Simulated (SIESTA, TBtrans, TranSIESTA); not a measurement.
# Co chain with one bond drawn out by 0.3 Å: electron transport, first of a series, part 3 of 4

How does the conductance change along a series of junctions, the first being Co chain with one bond drawn out by 0.3 Å? The current runs along the third cell vector; the first and last atoms are layers of the leads.

SIESTA 5.4.2, TranSIESTA 5.4.2 and TBtrans 5.4.2; PBEsol, numerical atomic orbitals (DZP), PseudoDojo norm-conserving files converted to PSML; Green functions with half-infinite leads (the session's first sound run).

So far, conductance (G₀): step 4 (T(E) at 0 V, case stretch 0.3 Å) 2.57; step 6 (another cell, case stretch 0.7 Å) 1.29; step 8 (another cell, case stretch 1.2 Å) 0.864.

## 9. Self-consistent junction, 0 V, case stretch 1.8 Å

This step: PBEsol, numerical atomic orbitals (DZP), PseudoDojo norm-conserving files converted to PSML; open system by non-equilibrium Green functions (TranSIESTA 5.4.2).

Changed here: stretch 1.8 Å.

DEV.fdf

```
SystemLabel DEV
NumberOfAtoms 12
NumberOfSpecies 1
%block ChemicalSpeciesLabel
  1 27 Co
%endblock ChemicalSpeciesLabel
LatticeConstant 1.0 Ang
%block LatticeVectors
  9.000000 0.000000 0.000000
  0.000000 9.000000 0.000000
  0.000000 0.000000 27.600000
%endblock LatticeVectors
AtomicCoordinatesFormat Ang
%block AtomicCoordinatesAndAtomicSpecies
  4.500000 4.500000 1.075000 1
  4.500000 4.500000 3.225000 1
  4.500000 4.500000 5.375000 1
  4.500000 4.500000 7.525000 1
  4.500000 4.500000 9.675000 1
  4.500000 4.500000 11.825000 1
  4.500000 4.500000 15.775000 1
  4.500000 4.500000 17.925000 1
  4.500000 4.500000 20.075000 1
  4.500000 4.500000 22.225000 1
  4.500000 4.500000 24.375000 1
  4.500000 4.500000 26.525000 1
%endblock AtomicCoordinatesAndAtomicSpecies
%block DM.InitSpin
  1 2.00
  2 2.00
  3 2.00
  4 2.00
  5 2.00
  6 2.00
  7 2.00
  8 2.00
  9 2.00
  10 2.00
  11 2.00
  12 2.00
%endblock DM.InitSpin
XC.Functional GGA
XC.Authors PBEsol
PAO.BasisSize DZP
PAO.EnergyShift 0.01 Ry
PAO.SplitNorm 0.15
Mesh.Cutoff 300 Ry
ElectronicTemperature 300 K
Spin polarized
MaxSCFIterations 200
SCF.MustConverge true
SCF.DM.Tolerance 0.002
SCF.H.Tolerance 0.03 eV
TS.SCF.DM.Tolerance 0.0001
TS.SCF.H.Tolerance 2.205e-04 Ry
SCF.Mixer.Method Pulay
SCF.Mixer.Weight 0.05
SCF.Mixer.History 10
WriteMullikenPop 1
%block kgrid.MonkhorstPack
  1 0 0 0.0
  0 1 0 0.0
  0 0 6 0.0
%endblock kgrid.MonkhorstPack
%block TS.Elecs
  Left
  Right
%endblock TS.Elecs
%block TS.Elec.Left
  HS ELEC.TSHS
  DM-init bulk
  chemical-potential Left
  semi-inf-direction -A3
  electrode-position 1
  bulk true
  Eta 0.0001 eV
  Out-of-core true
  tbt.Out-of-core false
%endblock TS.Elec.Left
%block TS.Elec.Right
  HS ELEC.TSHS
  DM-init bulk
  chemical-potential Right
  semi-inf-direction +A3
  electrode-position end -1
  bulk true
  Eta 0.0001 eV
  Out-of-core true
  tbt.Out-of-core false
%endblock TS.Elec.Right
%block TS.ChemPots
  Left
  Right
%endblock TS.ChemPots
%block TS.ChemPot.Left
  mu V/2
  contour.eq
    begin
      C-Left
      T-Left
    end
%endblock TS.ChemPot.Left
%block TS.Contour.C-Left
  part circle
  from -120.0 eV + V/2 to -10 kT + V/2
  points 40
  method g-legendre
%endblock TS.Contour.C-Left
%block TS.Contour.T-Left
  part tail
  from prev to inf
  points 10
  method g-fermi
%endblock TS.Contour.T-Left
%block TS.ChemPot.Right
  mu -V/2
  contour.eq
    begin
      C-Right
      T-Right
    end
%endblock TS.ChemPot.Right
%block TS.Contour.C-Right
  part circle
  from -120.0 eV - V/2 to -10 kT - V/2
  points 40
  method g-legendre
%endblock TS.Contour.C-Right
%block TS.Contour.T-Right
  part tail
  from prev to inf
  points 10
  method g-fermi
%endblock TS.Contour.T-Right
TS.Elecs.Neglect.Principal true
TS.Contours.Eq.Pole 2.5 eV
%block TS.Contours.nEq
  neq
%endblock TS.Contours.nEq
%block TS.Contour.nEq.neq
  part line
  from -|V|/2 - 5 kT to |V|/2 + 5 kT
  delta 0.02 eV
  method mid-rule
%endblock TS.Contour.nEq.neq
SaveElectrostaticPotential true
DM.UseSaveDM true
SolutionMethod transiesta
TS.Voltage 0 eV
TS.SCF.dQ.Converge false
TS.Contours.nEq.Eta 0.005 eV
```

Run with:

```bash
$ OMP_NUM_THREADS=1 mpirun -n 4 siesta DEV.fdf > s3.scf0.out
```

Output:

```text
[...]
initatomlists: Number of atoms, orbitals, and projectors:     12   228   216
siesta: k-grid: Number of k-points = 4
ts: Voltage                                         =    0.0000 Volts
Attempting to read DM, EDM from TSDE file... Failed...
Attempting to read DM from file... Failed...
InitMesh: MESH = 96 x 96 x 288 = 2654208
[...]
iscf     Eharris(eV)        E_KS(eV)     FreeEng(eV)     dDmax    Ef(eV) dHmax(eV)
[...]
ts-scf:   22   -60525.193050   -60525.193145   -60525.193145  0.000441 -3.400697  0.001632
[...]
ts-q:    67.420    67.393     0.588    67.393     0.588 -0.117E-01  0.279E+02
ts-scf:   25   -60525.193411   -60525.193235   -60525.193235  0.000033 -3.400697  0.000731
[...]
SCF Convergence by DM+H criterion
max |DM_out - DM_in|         :     0.0000325129
max |H_out - H_in|      (eV) :     0.0007306237
     Q(TS) - Q(dev)          :    -0.0117159744
SCF cycle converged after 25 iterations
Total charge                  [Q]  :    115.95221     88.03607    203.98828
Excess charge                [dQ]  : -1.17160E-02
siesta:         Total =  -49828.127350
siesta:         Fermi =      -3.400697
dhscf: Vacuum level (max, mean) =   -0.013711   -0.100557 eV
Job completed
```

Elapsed: 87 s, on 4 MPI ranks of Arm Neoverse V2, shared host; peak memory 1.1 GiB.

Mulliken moment by atom:

| atom | Mulliken moment (μB) |
| --- | --- |
| Co1 | 2.28 |
| Co2 | 2.28 |
| Co3 | 2.28 |
| Co4 | 2.32 |
| Co5 | 2.28 |
| Co6 | 2.51 |
| Co7 | 2.51 |
| Co8 | 2.28 |
| Co9 | 2.32 |
| Co10 | 2.28 |
| Co11 | 2.28 |
| Co12 | 2.28 |

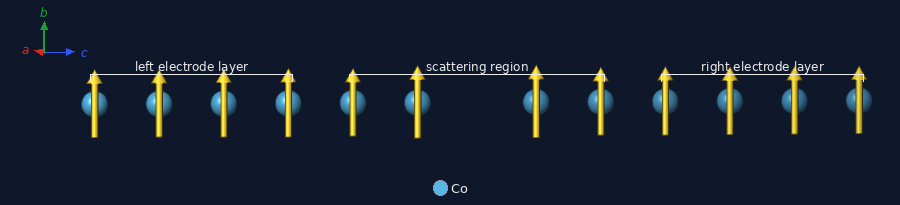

Mulliken moment as arrows, the longest 2.51 μB. Up and down stand for the sign. Arrows give size and sign along the axis of quantisation, drawn up and down the page.

The open region is not held to a fixed charge; it ends 0.012 electron under neutrality, which is small. The largest force on an atom between the electrode layers and over 3 Å from them is 1.7 eV/Å, so this geometry lies well off its minimum at this level.

## 10. T(E) at 0 V, case stretch 1.8 Å

This step: PBEsol, numerical atomic orbitals (DZP), PseudoDojo norm-conserving files converted to PSML; open system by non-equilibrium Green functions (TBtrans 5.4.2).

TBT.fdf

```
TS.Voltage 0 eV
%block TBT.k
  1 0 0 0.0
  0 1 0 0.0
  0 0 1 0.0
%endblock TBT.k
%block TBT.Contour.line
  from -2.0125 eV to 2.0125 eV
  delta 0.025 eV
  method mid-rule
%endblock TBT.Contour.line
TBT.T.Bulk true
TBT.DOS.Gf true
TBT.T.Eig 3
TBT.Elecs.Eta 0.0001 eV
TBT.DOS.A true
TBT.Current.Orb true
%include DEV.fdf
```

Run with:

```bash
$ OMP_NUM_THREADS=1 mpirun -n 4 tbtrans TBT.fdf > s3.tbt0.out
```

Output:

```text
[set-up: chosen lines alone; mixer, timer, moment and ruler lines and repeats of a warning are left out throughout]
                           *  WELCOME TO TBtrans  *
reinit: Reading from file TBT.fdf
reinit: System Label: DEV
tbt: Number of transport k-points = 1
tbt: Electronic temperature (reference)             =  300.0000 K
tbt: No applied bias
tbt:           >> Electrodes <<
tbt: >> Left
tbt:   Chemical shift                               =    0.000000 eV
tbt:   Electronic temperature                       =  300.000000 K
[...]
Left principal cell is perfect!
 Right principal cell is perfect!
Region (4): [A]-device
  [ 5 -- 8 ]
  [ 1 -- 4 ]
  [ 5 -- 6 ]
  [ 9 -- 12 ]
  [ 7 -- 8 ]
Region (3): [TRI] device region
tbt: [memory] sum of electrode and sparse: 954.602 kB
tbt: Estimated file size of DEV.TBT_UP.nc: 2.370 MB
[...]
Currents (ensure entire Fermi function window):
Left -> Right, V [V] / I [A]:  0.00000     V /  0.00000     A
Left -> Right, V [V] / P [W]:  0.00000     V /  0.00000     W
[...]
tbt: Estimated file size of DEV.TBT_DN.nc: 2.370 MB
[...]
Currents (ensure entire Fermi function window):
Left -> Right, V [V] / I [A]:  0.00000     V /  0.00000     A
Left -> Right, V [V] / P [W]:  0.00000     V /  0.00000     W
```

Wall time 4.3 s (4 MPI ranks); peak memory 0.2 GiB.

Each spin. Table of transmission by energy, zero at the Fermi level:

| energy (eV) | up | down |
| --- | --- | --- |
| -2.0000 | 0.259 | 0.0859 |
| -1.7500 | 0.313 | 0.112 |
| -1.5000 | 0.367 | 0.155 |
| -1.2500 | 0.416 | 0.221 |
| -1.0000 | 0.458 | 0.247 |
| -0.7500 | 0.488 | 0.282 |
| -0.5000 | 0.526 | 0.330 |
| -0.2500 | 0.564 | 0.383 |
| 0.0000 | 0.604 | 0.446 |
| 0.2500 | 0.647 | 0.517 |
| 0.5000 | 0.693 | 0.591 |
| 0.7500 | 0.742 | 0.668 |
| 1.0000 | 0.794 | 0.745 |
| 1.2500 | 0.846 | 0.806 |
| 1.5000 | 0.896 | 0.870 |
| 1.7500 | 0.987 | 0.929 |
| 2.0000 | 1.10 | 0.982 |

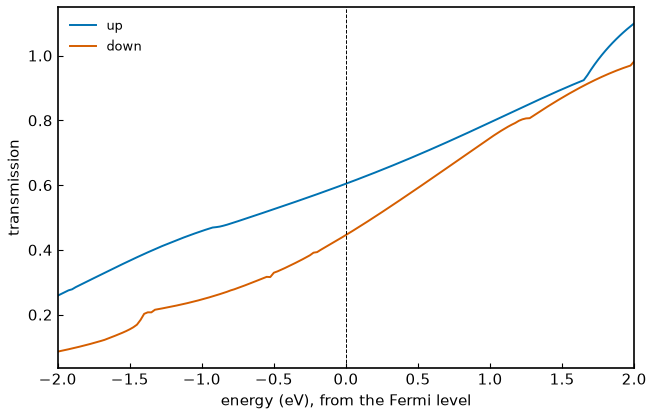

Transmission, plotted against energy.

The conductance is 0.525 G0, 0.20 times that of the case stretch 0.3 Å. The largest eigenchannels at the Fermi level pass 0.60 and 0.44. By hand: Mott's formula S = −(π²k²T/3e) d ln T/dE has the factor 7.33 µV/K × eV at 300 K; T(−0.05 eV) = 1.029 and T(+0.05 eV) = 1.072 give a slope of 0.415 per eV and S ≈ -3.04 µV/K, against -3.04 from the full integral.

## 11. Self-consistent junction, 0 V, case stretch 2.5 Å

This step: PBEsol, numerical atomic orbitals (DZP), PseudoDojo norm-conserving files converted to PSML; open system by non-equilibrium Green functions (TranSIESTA 5.4.2).

Changed here: stretch 2.5 Å.

Edit DEV.fdf of step 9 so:

```diff
@@ -10,3 +10,3 @@
   0.000000 9.000000 0.000000
-  0.000000 0.000000 27.600000
+  0.000000 0.000000 28.300000
 %endblock LatticeVectors
@@ -20,8 +20,8 @@
   4.500000 4.500000 11.825000 1
-  4.500000 4.500000 15.775000 1
-  4.500000 4.500000 17.925000 1
-  4.500000 4.500000 20.075000 1
-  4.500000 4.500000 22.225000 1
-  4.500000 4.500000 24.375000 1
-  4.500000 4.500000 26.525000 1
+  4.500000 4.500000 16.475000 1
+  4.500000 4.500000 18.625000 1
+  4.500000 4.500000 20.775000 1
+  4.500000 4.500000 22.925000 1
+  4.500000 4.500000 25.075000 1
+  4.500000 4.500000 27.225000 1
 %endblock AtomicCoordinatesAndAtomicSpecies
```

Run with:

```bash
$ OMP_NUM_THREADS=1 mpirun -n 4 siesta DEV.fdf > s4.scf0.out
```

Output:

```text
[...]
initatomlists: Number of atoms, orbitals, and projectors:     12   228   216
siesta: k-grid: Number of k-points = 4
ts: Voltage                                         =    0.0000 Volts
Attempting to read DM, EDM from TSDE file... Failed...
Attempting to read DM from file... Failed...
InitMesh: MESH = 96 x 96 x 300 = 2764800
[...]
iscf     Eharris(eV)        E_KS(eV)     FreeEng(eV)     dDmax    Ef(eV) dHmax(eV)
[...]
ts-scf:   15   -60524.698786   -60524.718813   -60524.718813  0.007039 -3.366550  0.008075
[...]
ts-q:    67.420    67.393     0.589    67.393     0.589 -0.862E-02  0.279E+02
ts-scf:   18   -60524.720105   -60524.720587   -60524.720587  0.000099 -3.366550  0.002649
[...]
SCF Convergence by DM+H criterion
max |DM_out - DM_in|         :     0.0000988782
max |H_out - H_in|      (eV) :     0.0026485306
     Q(TS) - Q(dev)          :    -0.0086163940
SCF cycle converged after 18 iterations
Total charge                  [Q]  :    115.96928     88.02210    203.99138
Excess charge                [dQ]  : -8.61639E-03
siesta:         Total =  -49827.654702
siesta:         Fermi =      -3.366550
dhscf: Vacuum level (max, mean) =   -0.013658   -0.131780 eV
Job completed
```

Wall time 36 s (4 MPI ranks); peak memory 1.1 GiB.

Mulliken moment by atom:

| atom | Mulliken moment (μB) |
| --- | --- |
| Co1 | 2.28 |
| Co2 | 2.28 |
| Co3 | 2.28 |
| Co4 | 2.32 |
| Co5 | 2.28 |
| Co6 | 2.52 |
| Co7 | 2.52 |
| Co8 | 2.28 |
| Co9 | 2.32 |
| Co10 | 2.28 |
| Co11 | 2.28 |
| Co12 | 2.28 |

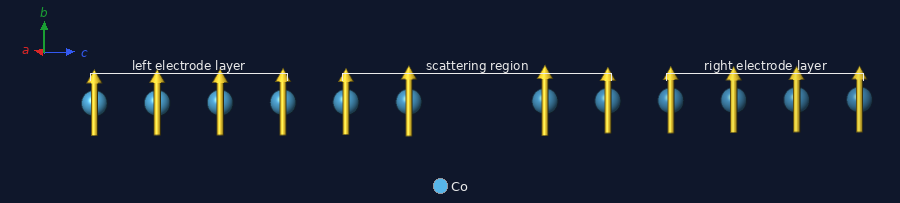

Mulliken moment as arrows, the longest 2.52 μB. Up and down stand for the sign. Arrows give size and sign along the axis of quantisation, drawn up and down the page.

The open region is not held to a fixed charge; it ends 0.0086 electron under neutrality, which is small. The largest force on an atom between the electrode layers and over 3 Å from them is 2.1 eV/Å, so this geometry lies well off its minimum at this level.

## 12. Transmission at zero bias, case stretch 2.5 Å

This step: PBEsol, numerical atomic orbitals (DZP), PseudoDojo norm-conserving files converted to PSML; open system by non-equilibrium Green functions (TBtrans 5.4.2).

TBT.fdf is that of step 10.

Run with:

```bash
$ OMP_NUM_THREADS=1 mpirun -n 4 tbtrans TBT.fdf > s4.tbt0.out
```

Output:

```text
[set-up: chosen lines alone; mixer, timer, moment and ruler lines and repeats of a warning are left out throughout]
                           *  WELCOME TO TBtrans  *
reinit: Reading from file TBT.fdf
reinit: System Label: DEV
tbt: Number of transport k-points = 1
tbt: Electronic temperature (reference)             =  300.0000 K
tbt: No applied bias
tbt:           >> Electrodes <<
tbt: >> Left
tbt:   Chemical shift                               =    0.000000 eV
tbt:   Electronic temperature                       =  300.000000 K
[...]
Left principal cell is perfect!
 Right principal cell is perfect!
Region (4): [A]-device
  [ 5 -- 8 ]
  [ 1 -- 4 ]
  [ 5 -- 6 ]
  [ 9 -- 12 ]
  [ 7 -- 8 ]
Region (4): [TRI] device region
tbt: [memory] sum of electrode and sparse: 935.609 kB
tbt: Estimated file size of DEV.TBT_UP.nc: 2.139 MB
[...]
Currents (ensure entire Fermi function window):
Left -> Right, V [V] / I [A]:  0.00000     V /  0.00000     A
Left -> Right, V [V] / P [W]:  0.00000     V /  0.00000     W
[...]
tbt: Estimated file size of DEV.TBT_DN.nc: 2.139 MB
[...]
Currents (ensure entire Fermi function window):
Left -> Right, V [V] / I [A]:  0.00000     V /  0.00000     A
Left -> Right, V [V] / P [W]:  0.00000     V /  0.00000     W
```

Run time: 4.3 s. Hardware: 4 MPI ranks; peak memory 0.21 GiB.

Each spin. The transmission by energy, zero at the Fermi level:

| energy (eV) | up | down |
| --- | --- | --- |
| -2.000 | 0.0758 | 0.0141 |
| -1.800 | 0.0944 | 0.0186 |
| -1.600 | 0.114 | 0.0254 |
| -1.400 | 0.132 | 0.0600 |
| -1.200 | 0.147 | 0.0651 |
| -1.000 | 0.160 | 0.0681 |
| -0.800 | 0.172 | 0.0744 |
| -0.600 | 0.182 | 0.0837 |
| -0.400 | 0.194 | 0.0963 |
| -0.200 | 0.207 | 0.111 |
| 0.000 | 0.222 | 0.130 |
| 0.200 | 0.239 | 0.151 |
| 0.400 | 0.259 | 0.174 |
| 0.600 | 0.282 | 0.197 |
| 0.800 | 0.310 | 0.221 |
| 1.000 | 0.341 | 0.247 |
| 1.200 | 0.378 | 0.279 |
| 1.400 | 0.420 | 0.332 |
| 1.600 | 0.469 | 0.389 |
| 1.800 | 0.533 | 0.451 |
| 2.000 | 0.602 | 0.521 |

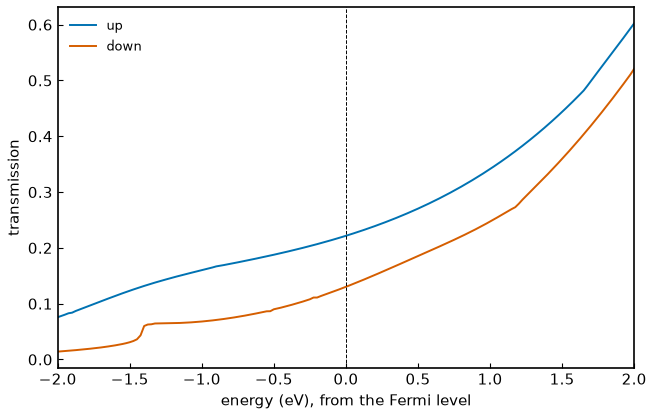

Transmission, plotted against energy.

The conductance is 0.176 G0, 0.068 times that of the case stretch 0.3 Å. The largest eigenchannels at the Fermi level pass 0.22 and 0.13.

## 13. The junction at zero bias, case stretch 3.2 Å

This step: PBEsol, numerical atomic orbitals (DZP), PseudoDojo norm-conserving files converted to PSML; open system by non-equilibrium Green functions (TranSIESTA 5.4.2).

Changed here: stretch 3.2 Å.

Edit DEV.fdf of step 11 so:

```diff
@@ -10,3 +10,3 @@
   0.000000 9.000000 0.000000
-  0.000000 0.000000 28.300000
+  0.000000 0.000000 29.000000
 %endblock LatticeVectors
@@ -20,8 +20,8 @@
   4.500000 4.500000 11.825000 1
-  4.500000 4.500000 16.475000 1
-  4.500000 4.500000 18.625000 1
-  4.500000 4.500000 20.775000 1
-  4.500000 4.500000 22.925000 1
-  4.500000 4.500000 25.075000 1
-  4.500000 4.500000 27.225000 1
+  4.500000 4.500000 17.175000 1
+  4.500000 4.500000 19.325000 1
+  4.500000 4.500000 21.475000 1
+  4.500000 4.500000 23.625000 1
+  4.500000 4.500000 25.775000 1
+  4.500000 4.500000 27.925000 1
 %endblock AtomicCoordinatesAndAtomicSpecies
```

Run with:

```bash
$ OMP_NUM_THREADS=1 mpirun -n 4 siesta DEV.fdf > s5.scf0.out
```

Output:

```text
[...]
initatomlists: Number of atoms, orbitals, and projectors:     12   228   216
siesta: k-grid: Number of k-points = 4
ts: Voltage                                         =    0.0000 Volts
Attempting to read DM, EDM from TSDE file... Failed...
Attempting to read DM from file... Failed...
InitMesh: MESH = 96 x 96 x 320 = 2949120
[...]
iscf     Eharris(eV)        E_KS(eV)     FreeEng(eV)     dDmax    Ef(eV) dHmax(eV)
[...]
ts-scf:   24   -60524.551679   -60524.553489   -60524.553489  0.002833 -3.363992  0.003650
[...]
ts-q:    67.413    67.393     0.591    67.393     0.591 -0.124E-01  0.280E+02
ts-scf:   27   -60524.554697   -60524.554610   -60524.554610  0.000043 -3.363992  0.002487
[...]
SCF Convergence by DM+H criterion
max |DM_out - DM_in|         :     0.0000431074
max |H_out - H_in|      (eV) :     0.0024871495
     Q(TS) - Q(dev)          :    -0.0123538453
SCF cycle converged after 27 iterations
Total charge                  [Q]  :    115.97051     88.01714    203.98765
Excess charge                [dQ]  : -1.23538E-02
siesta:         Total =  -49827.488725
siesta:         Fermi =      -3.363992
dhscf: Vacuum level (max, mean) =   -0.013638   -0.168021 eV
Job completed
```

Wall time 49 s (4 MPI ranks); peak memory 1.1 GiB.

Mulliken moment by atom:

| atom | Mulliken moment (μB) |
| --- | --- |
| Co1 | 2.28 |
| Co2 | 2.28 |
| Co3 | 2.28 |
| Co4 | 2.33 |
| Co5 | 2.28 |
| Co6 | 2.51 |
| Co7 | 2.51 |
| Co8 | 2.28 |
| Co9 | 2.33 |
| Co10 | 2.28 |
| Co11 | 2.28 |
| Co12 | 2.28 |

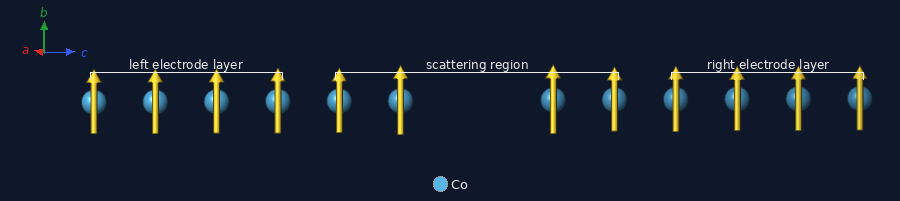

Mulliken moment as arrows, the longest 2.51 μB. Up and down stand for the sign. Arrows give size and sign along the axis of quantisation, drawn up and down the page.

The open region is not held to a fixed charge; it ends 0.012 electron under neutrality, which is small. The largest force on an atom between the electrode layers and over 3 Å from them is 2.2 eV/Å, so this geometry lies well off its minimum at this level.

## 14. T(E) at 0 V, case stretch 3.2 Å

This step: PBEsol, numerical atomic orbitals (DZP), PseudoDojo norm-conserving files converted to PSML; open system by non-equilibrium Green functions (TBtrans 5.4.2).

TBT.fdf is that of step 12.

Run with:

```bash
$ OMP_NUM_THREADS=1 mpirun -n 4 tbtrans TBT.fdf > s5.tbt0.out
```

Output:

```text
[set-up: chosen lines alone; mixer, timer, moment and ruler lines and repeats of a warning are left out throughout]
                           *  WELCOME TO TBtrans  *
reinit: Reading from file TBT.fdf
reinit: System Label: DEV
tbt: Number of transport k-points = 1
tbt: Electronic temperature (reference)             =  300.0000 K
tbt: No applied bias
tbt:           >> Electrodes <<
tbt: >> Left
tbt:   Chemical shift                               =    0.000000 eV
tbt:   Electronic temperature                       =  300.000000 K
[...]
Left principal cell is perfect!
 Right principal cell is perfect!
Region (4): [A]-device
  [ 5 -- 8 ]
  [ 1 -- 4 ]
  [ 5 -- 6 ]
  [ 9 -- 12 ]
  [ 7 -- 8 ]
Region (4): [TRI] device region
tbt: [memory] sum of electrode and sparse: 929.008 kB
tbt: Estimated file size of DEV.TBT_UP.nc: 2.059 MB
[...]
Currents (ensure entire Fermi function window):
Left -> Right, V [V] / I [A]:  0.00000     V /  0.00000     A
Left -> Right, V [V] / P [W]:  0.00000     V /  0.00000     W
[...]
tbt: Estimated file size of DEV.TBT_DN.nc: 2.059 MB
[...]
Currents (ensure entire Fermi function window):
Left -> Right, V [V] / I [A]:  0.00000     V /  0.00000     A
Left -> Right, V [V] / P [W]:  0.00000     V /  0.00000     W
```

The job ended after 4.3 s (4 MPI ranks; peak memory 0.22 GiB).

[end of part 3 of 4]

[Logs are printed without paths, hosts, clocks, repeated set-up lines and the standing remarks that a program may print on its own settings, such as how far it seeks lower states.]

[Hosts, paths, dates, database ids (printed as entryN), source tags and the programs' standing remarks are cut or masked in the printed files.]

[The hand estimate by Mott's formula is printed only where it lies within 25 % of the full integral.]
